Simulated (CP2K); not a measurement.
**PBE/TZV2P-MOLOPT-PBE-GTH (core potential) run of H2S2 (SMILES SS)**

Aim: the vertical ionisation energy of H2S2 at PBE/TZV2P-MOLOPT-PBE-GTH (core potential), from 2 runs. 

The calculation is run with CP2K 2026.2.

1 further run of the same task is left out (set aside as unsound or not needed).

## 1. The structure to begin with

The species is H2S2 (4 atoms), meant as a singlet with charge 0. SMILES: `SS`. Geometry: relaxed at PBE0-D4/def2-TZVP.

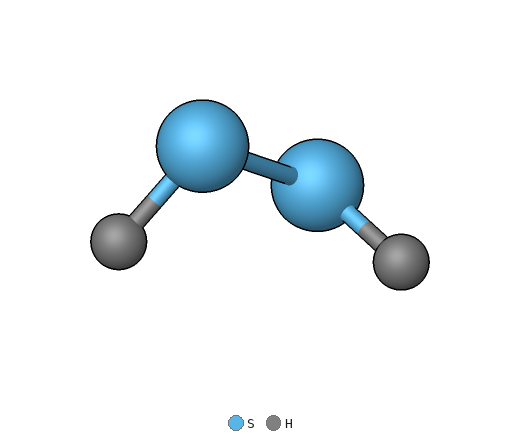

The structure, seen from a chosen angle (sulfur blue, hydrogen grey).

## 2. The energy at PBE/TZV2P-MOLOPT-PBE-GTH (core potential)

The input, molecule.xyz:

```xyz
4

S      0.784480    -0.789210     0.166690
S      0.060220     1.121560     0.067360
H     -0.225420    -1.352590     0.856880
H     -0.619290     1.020250    -1.090950
```

The input, job.inp:

```
&GLOBAL
 PROJECT job
 RUN_TYPE ENERGY
 PRINT_LEVEL MEDIUM
&END

&FORCE_EVAL
 METHOD Quickstep
 &DFT
  BASIS_SET_FILE_NAME BASIS_MOLOPT_UZH
  POTENTIAL_FILE_NAME POTENTIAL_UZH
  &QS
   METHOD GPW
   EPS_DEFAULT 1.0E-10
  &END
  &MGRID
   CUTOFF 400
   REL_CUTOFF 50
   NGRIDS 4
  &END
  &POISSON
   PERIODIC NONE
   POISSON_SOLVER MULTIPOLE
  &END
  &SCF
   SCF_GUESS ATOMIC
   EPS_SCF 1.0E-06
   MAX_SCF 40
   &OT
    MINIMIZER CG
    PRECONDITIONER FULL_ALL
   &END
   &OUTER_SCF
    EPS_SCF 1.0E-06
    MAX_SCF 5
   &END
  &END
  &XC
   &XC_FUNCTIONAL PBE
   &END
  &END
  &PRINT
   &MOMENTS
    PERIODIC F
    REFERENCE COM
    MAX_MOMENT 1
   &END
   &MO_CUBES
    NLUMO 1
    NHOMO -1
    WRITE_CUBE F
   &END
   &HIRSHFELD OFF
   &END
  &END
 &END
 &SUBSYS
  &CELL
   ABC 8.4 9.5 8.9
   PERIODIC NONE
  &END
  &TOPOLOGY
   COORD_FILE_NAME molecule.xyz
   COORD_FILE_FORMAT XYZ
   &CENTER_COORDINATES
   &END
  &END
  &KIND S
   BASIS_SET TZV2P-MOLOPT-PBE-GTH-q6
   POTENTIAL GTH-PBE-q6
  &END
  &KIND H
   BASIS_SET TZV2P-MOLOPT-PBE-GTH-q1
   POTENTIAL GTH-PBE-q1
  &END
 &END
&END
```

Run with:

```bash
$ OMP_NUM_THREADS=1 cp2k.psmp -i job.inp > job.out 2>&1
```

What it wrote:

```text
CP2K| version string:                                       CP2K version 2026.2
[...]
 GLOBAL| Method name                                                        CP2K
[...]
 GLOBAL| Run type                                                         ENERGY
[...]
 DFT| Spin restricted Kohn-Sham (RKS) calculation                            RKS
 DFT| Multiplicity                                                             1
[...]
 DFT| Charge                                                                   0
[...]
 FUNCTIONAL| PBE:
 QS| Method:                                                                 GPW
[...]
 QS| Density cutoff [a.u.]:                                                200.0
[...]
 QS| Relative density cutoff [a.u.]:                                        25.0
[...]
                             - Atoms:                                          4
[...]
                             - Spherical basis functions:                     86
[...]
 Number of electrons:                                                         14
[...]
     1 OT CG       0.15E+00    0.6     0.16890833       -20.3245623226 -2.03E+01
[...]
    21 OT CG       0.84E-01    0.7     0.00000067       -21.5950565800 -4.60E-11
  *** SCF run converged in    21 steps ***
[...]
  Overlap energy of the core charge distribution:               0.00000021707436
  Self energy of the core charge distribution:                -51.15847651023674
  Core Hamiltonian energy:                                     11.73113727860087
  Hartree energy:                                              23.00531123686120
  Exchange-correlation energy:                                 -5.17302880229230
  Total energy:                                               -21.59505657999262
[...]
                     Mulliken Population Analysis
 #  Atom  Element  Kind  Atomic population                           Net charge
       1     S        1          6.071827                             -0.071827
       2     S        1          6.072404                             -0.072404
       3     H        2          0.928101                              0.071899
       4     H        2          0.927669                              0.072331
 # Total charge                             14.000000                 -0.000000
[...]
  Dipole moment [Debye]
    X= -0.9852152E+00 Y= -0.3891214E+00 Z= -0.2738646E+00  Total=      1.0941052
[...]
 HOMO - LUMO gap [eV] :    4.354238
 ENERGY| Total FORCE_EVAL ( QS ) energy [hartree]            -21.595056579992615
[...]
```

Run time: 24 s. Hardware: 1 thread of Arm Neoverse V2, shared host; peak memory 0.61 GiB.

## 3. The doublet cation, same level

The input, mol.inp:

```
&GLOBAL
    PROJECT_NAME mol
    RUN_TYPE ENERGY
    PRINT_LEVEL MEDIUM
&END

&FORCE_EVAL
    METHOD QUICKSTEP
    &DFT
        BASIS_SET_FILE_NAME BASIS_MOLOPT_UZH
        POTENTIAL_FILE_NAME POTENTIAL_UZH
        CHARGE 1
        MULTIPLICITY 2
        UKS T
        &QS
            METHOD GPW
            EPS_DEFAULT 1.0E-10
        &END
        &MGRID
            CUTOFF 400
            REL_CUTOFF 50
            NGRIDS 4
        &END
        &POISSON
            PERIODIC NONE
            POISSON_SOLVER MULTIPOLE
        &END
        &SCF
            SCF_GUESS ATOMIC
            EPS_SCF 1.0E-06
            MAX_SCF 40
            &OT
                MINIMIZER DIIS
                PRECONDITIONER FULL_ALL
            &END
            &OUTER_SCF
                EPS_SCF 1.0E-06
                MAX_SCF 5
            &END
        &END
        &XC
            &XC_FUNCTIONAL PBE
            &END
        &END
        &PRINT
            &MOMENTS
                PERIODIC F
                REFERENCE COM
                MAX_MOMENT 1
            &END
            &MO_CUBES
                NLUMO 1
                NHOMO -1
                WRITE_CUBE F
            &END
            &HIRSHFELD OFF
            &END
        &END
    &END
    &SUBSYS
        &CELL
            ABC 8.4 9.5 8.9
            PERIODIC NONE
        &END
        &COORD
            S      0.784480    -0.789210     0.166690
            S      0.060220     1.121560     0.067360
            H     -0.225420    -1.352590     0.856880
            H     -0.619290     1.020250    -1.090950
        &END
        &TOPOLOGY
            &CENTER_COORDINATES
            &END
        &END
        &KIND S
            BASIS_SET TZV2P-MOLOPT-PBE-GTH-q6
            POTENTIAL GTH-PBE-q6
        &END
        &KIND H
            BASIS_SET TZV2P-MOLOPT-PBE-GTH-q1
            POTENTIAL GTH-PBE-q1
        &END
    &END
&END
```

Run with:

```bash
$ OMP_NUM_THREADS=1 cp2k.psmp -i mol.inp -o mol.out
```

What it wrote:

```text
CP2K| version string:                                       CP2K version 2026.2
[...]
 GLOBAL| Method name                                                        CP2K
[...]
 GLOBAL| Run type                                                         ENERGY
[...]
 DFT| Spin unrestricted (spin-polarized) Kohn-Sham calculation               UKS
 DFT| Multiplicity                                                             2
[...]
 DFT| Charge                                                                   1
[...]
 FUNCTIONAL| PBE:
 QS| Method:                                                                 GPW
[...]
 QS| Density cutoff [a.u.]:                                                200.0
[...]
 QS| Relative density cutoff [a.u.]:                                        25.0
[...]
                             - Atoms:                                          4
[...]
                             - Spherical basis functions:                     86
[...]
 Number of electrons:                                                          7
[...]
     1 OT DIIS     0.15E+00    1.0     0.09653544       -19.8876952270 -1.99E+01
[...]
    37 OT DIIS     0.15E+00    1.1     0.00000093       -21.2377194729 -1.72E-09
  *** SCF run converged in    37 steps ***
[...]
  Overlap energy of the core charge distribution:               0.00000021707436
  Self energy of the core charge distribution:                -51.15847651023674
  Core Hamiltonian energy:                                     11.46032517812493
  Hartree energy:                                              23.32479534992185
  Exchange-correlation energy:                                 -4.86436370775432
  Total energy:                                               -21.23771947286993
[...]
                     Mulliken Population Analysis
 #  Atom  Element  Kind  Atomic population (alpha,beta) Net charge  Spin moment
       1     S        1         3.056411     2.588405     0.355185     0.468006
       2     S        1         3.055307     2.591467     0.353227     0.463840
       3     H        2         0.444096     0.410241     0.145663     0.033855
       4     H        2         0.444186     0.409888     0.145926     0.034299
 # Total charge and spin        7.000000     6.000000     1.000000     1.000000
[...]
  Dipole moment [Debye]
    X= -0.1269360E+01 Y= -0.5096170E+00 Z= -0.3568142E+00  Total=      1.4136129
[...]
 HOMO - LUMO gap [eV] :    0.039580
 ENERGY| Total FORCE_EVAL ( QS ) energy [hartree]            -21.237719472869927
[...]
```

Run time: 42 s. Hardware: 1 thread of Arm Neoverse V2, shared host; peak memory 0.77 GiB.

## 4. Results

Level: PBE/TZV2P-MOLOPT-PBE-GTH (core potential).

| quantity | value |
| --- | --- |
| singlet H2S2: total energy | -21.59506 Eh |
| singlet H2S2: dipole moment | 1.09 D |
| singlet H2S2: HOMO energy | -6.22 eV |
| singlet H2S2: LUMO energy | -1.87 eV |
| singlet H2S2: HOMO–LUMO gap | 4.35 eV |
| doublet cation: total energy | -21.23772 Eh |
| doublet cation: HOMO energy (highest over α and β) | -13.25 eV |
| doublet cation: LUMO energy (lowest over α and β) | -13.21 eV |
| doublet cation: ⟨S²⟩ | 0.753 |
| vertical ionisation energy (to the doublet cation) | 9.724 eV |

The vertical ionisation energy comes to 9.72 eV (938 kJ/mol). The negative HOMO energy of the first species, 6.22 eV, lies 3.50 eV below that difference.
